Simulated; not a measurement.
# Structure of PN

PN (space group Cm, No. 8), a = 4.676 Å, b = 2.699 Å, c = 5.084 Å and β = 108.0°. The picture shows the structure after relaxing cell and atoms with PBEsol.

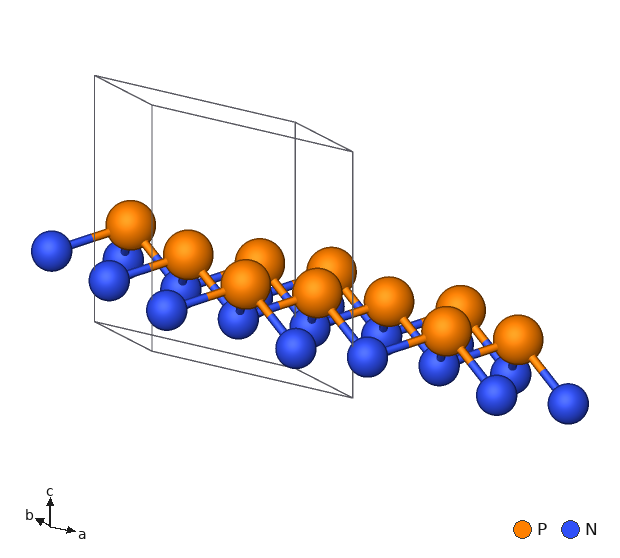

The frame is the conventional cell. Atoms beyond the cell are drawn where they complete the neighbours of those inside.

## Read from the plot

1. How many N atoms surround each P, and how far away?
2. And seen from N: to which atoms is it bound?
3. Which formula do these two numbers give?

## Answers

1. Three N, 1.78 Å away.
2. To three P.
3. Each P has 3 bonds to N and each N has 3 to P, so there is 3/3 = 1 N for each P: PN.

The structure was constructed for the calculation and doesn't come from an experiment.

Cost of the run (cell relaxation, PBEsol, PN, 2 atoms, k-mesh 10×10×6, cutoff 420 eV): 15 s of wall time on 4 threads of Arm Neoverse V1, shared host.
